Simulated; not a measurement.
# Bond angles in amorphous 74TiO₂–26ZrO₂ (mol %)

Amorphous 74TiO₂–26ZrO₂ (mol %) at 3.95 g/cm³. 105 atoms were melted at 4000 K with the pair potential of Pedone and co-workers (2006) and cooled to 300 K at 50 K/ps, and the energy was minimised.

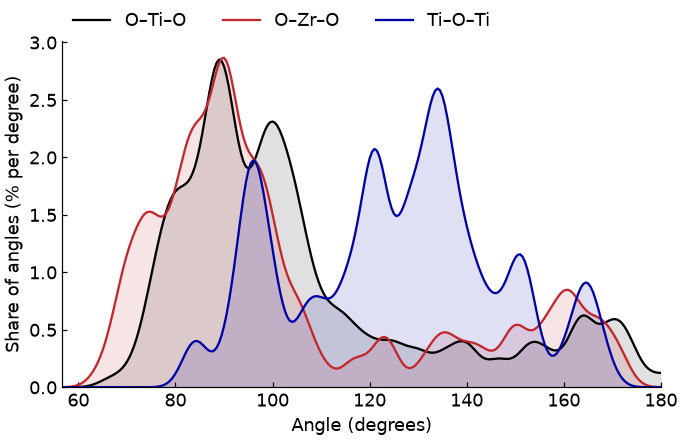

The O–Ti–O angles average 106.2° with a standard deviation of 27.2°; 15 of the 26 Ti atoms have five neighbours, 6 six and 5 four, counted to 2.6 Å. The O–Zr–O angles average 103.7° with a standard deviation of 29.7°; 8 of the 9 Zr atoms have six neighbours and 1 seven, counted to 2.5 Å. The Ti–O–Ti angles average 125.5° with a standard deviation of 21.2°. The curves are smoothed by 2.5°.

Values given without a source come from calculations.

The run (SCF, PBE, Zr9Ti26O70, 105 atoms, k-mesh 1×1×1, cutoff 420 eV) took 47 s on 4 threads of Arm Neoverse V1, shared host.
